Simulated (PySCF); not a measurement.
**C₃H₆FNO: density, localisation and related maps**

The calculation's input:

```
{"job": {"kind": "nmr", "xc": "PBE0", "basis": "pcSseg-1"}, "charge": 0, "multiplicity": 1}
C     -1.551013     0.125887    -0.027620
C     -0.346397     0.262715     0.891456
F     -0.278783    -0.829738     1.740811
C      0.942651     0.382426     0.070376
N      1.788192    -0.656150     0.190067
O      1.143826     1.340429    -0.639947
H     -2.468890     0.106129     0.554643
H     -1.476299    -0.794425    -0.602950
H     -1.568013     0.971918    -0.708054
H     -0.439826     1.146967     1.533336
H      2.659071    -0.636757    -0.313438
H      1.596679    -1.420087     0.814732
```

Launched as:

```sh
OMP_NUM_THREADS=1 python probes_run.py task.json out
```

Geometry: GFN2-xTB.

Level of theory: PBE0/pcSseg-1, SCF density, gas phase, non-relativistic (PySCF).

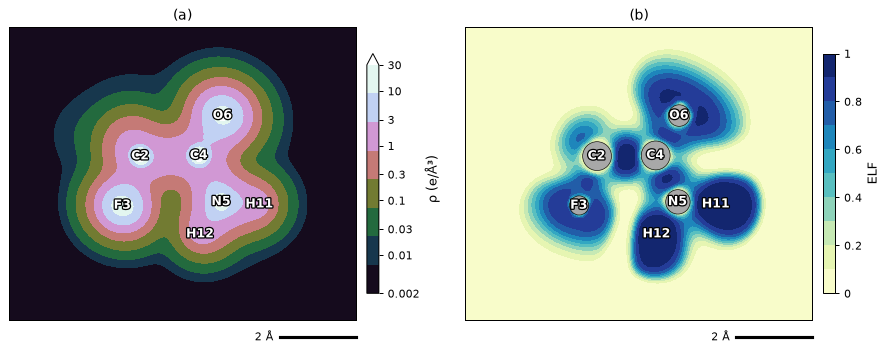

Figure 1. (a) total electron density; (b) electron localisation function on the plane of atoms C2, C4 and N5. Grey discs cover the atomic cores in the ELF map.

Q: Interpret the plot.

A:
- Atoms in the plane: C, F, N, O and H.
- C–O (1.21 Å): ρ is about 3.3 e/Å³ halfway; the ELF peaks at about 0.85 between the atoms: a multiple bond.
- C–N (1.34 Å): ρ is about 2.4 e/Å³ halfway; the ELF peaks at about 0.90 between the atoms: a covalent bond.
- C–F (1.39 Å): the density is about 2 e/Å³ at the midpoint, with its minimum of 1.6 e/Å³ about 0.5 Å from C; the ELF peaks at about 0.85 between the atoms: a polar covalent bond.
- C–C (1.53 Å): the density is about 1.7 e/Å³ at the midpoint; the ELF peaks at about 0.95 between the atoms (localised, covalent bonding).
- N–H (1.01 Å): ρ at the midpoint is about 2.9 e/Å³; the ELF climbs to about 1 towards the hydrogen, as it does in any bond to H (an ordinary covalent bond to hydrogen).
- The ELF also peaks beside F3 and O6, away from the bonds: lone-pair regions.

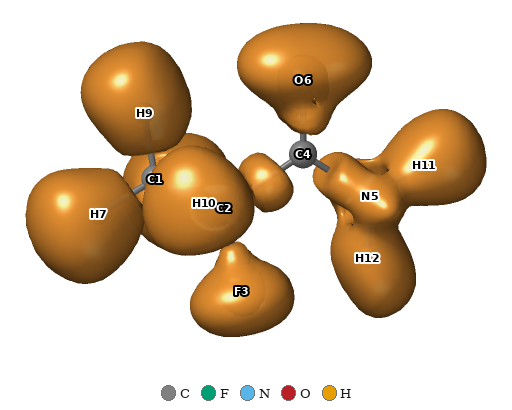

Figure 2. Isosurface of the electron localisation function at 0.75 (orange), seen across its widest extent. Core shells and regions of very low density are left out.

Q: Where are the electrons localised?

A: The ELF exceeds this value in two regions between bonded C–C atoms (shared pairs), four regions around hydrogen nuclei, one region on F in which the atom's valence shell and bonds are merged, one region on O in which the atom's valence shell and bonds are merged and one joined region spread over several atoms (H, N), in which their bonds and any lone pairs are merged.

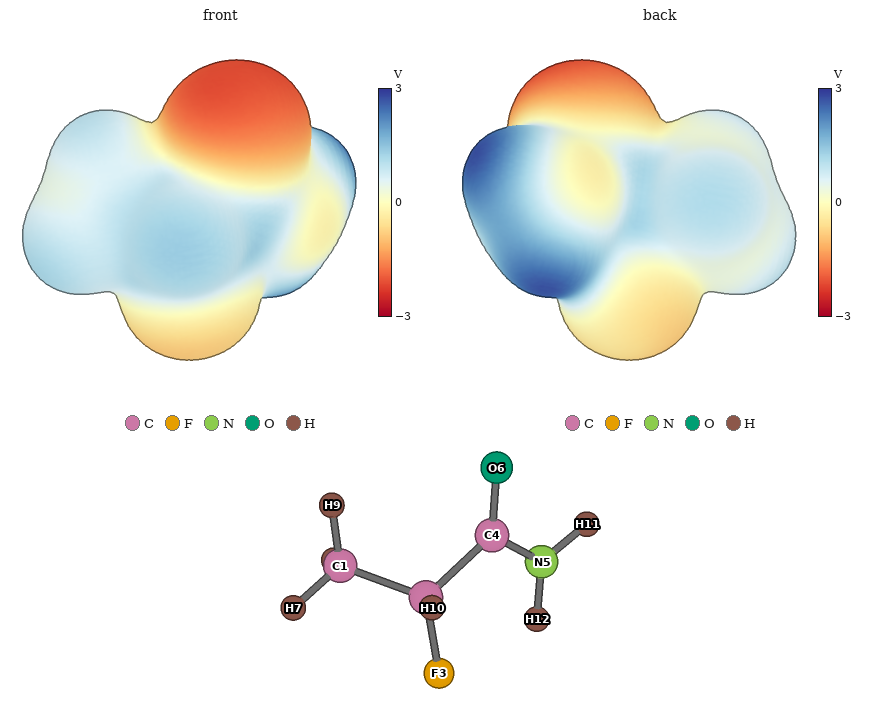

Figure 3. The molecular electrostatic potential painted on the density surface at 0.004 e/bohr³, seen from the front and from behind; red is negative and blue positive. The bare structure is drawn below in the same view.

Q: Describe the electrostatic potential map.

A: The most negative region (about −2.1 V) lies over O6, the most positive (about +2.7 V) over H11 and H12. O6 is a likely acceptor of a hydrogen bond.

Cost: the PBE0/pcSseg-1 NMR shielding run behind this (12 atoms in its input) took 43 s of wall time on one thread (processor not recorded).
